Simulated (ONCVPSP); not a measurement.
```
Element                 : Th (Z = 90)
Generator               : ONCVPSP 4.0.1
Type                    : optimised norm-conserving Vanderbilt (ONCV)
Functional              : LDA (Perdew-Zunger)
Relativity              : fully relativistic
Frozen core             : [Xe] 4f14 5d10
Valence charge          : 12
Reference configuration : 6s2 6p6 6d2 7s2
Partial waves           : 6s+7s: rc 2.65 bohr, ncon 4, nbas 8, qcut 3.8 1/bohr, 2 projectors; 6p: rc 2.95 bohr, ncon 4, nbas 8, qcut 4.2 1/bohr, 3 projectors, debl 2.2 Ha; 6d: rc 4.00 bohr, ncon 3, nbas 7, qcut 3.8 1/bohr, 2 projectors, debl 1.1 Ha; f scattering state at 0.07 Ha: rc 3.10 bohr, ncon 3, nbas 7, qcut 4.2 1/bohr, 2 projectors, debl 2.3 Ha
Local potential         : polynomial inside 2.40 bohr (lpopt 1, dvloc0 0 Ha)
Core correction         : none
```

In the f channel the program set the typed energies aside and used -0.131, 2.169 Ha.

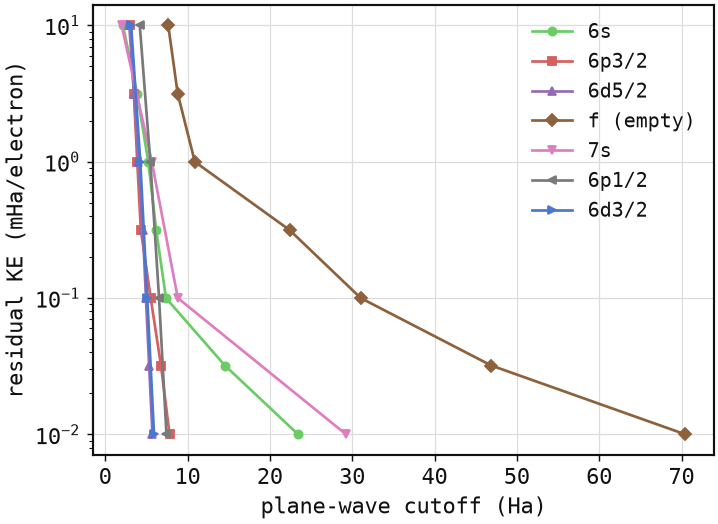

Residual kinetic energy of the pseudo-waves (the first of each channel, and further valence shells) beyond the plane-wave cutoff, as the generator prints it.

**Which cutoffs does the potential need for its occupied states?**

5.7 Ha for 1 mHa and 8.8 Ha for 0.1 mHa per electron. The first is set by 7s.

**Which wave is the hardest at 1 mHa per electron, and which settings govern it?**

f (empty), with rc = 3.10 bohr and qcut = 4.2 1/bohr. The optimisation minimises, but can't always remove, the kinetic energy above qcut²/2 = 8.8 Ha, and a larger rc would as a rule soften the wave at some cost in transferability.

**Read the cutoffs for an error of 1 mHa per electron.**

f (empty): 11 Ha; 7s: 5.7 Ha; 6p1/2: 5.5 Ha; 6s: 5.2 Ha; 6d3/2: 4.3 Ha; 6d5/2: 4.0 Ha; 6p3/2: 3.9 Ha.

Timing: the ONCVPSP run behind this needed 11 s of wall time on one thread (processor not recorded).
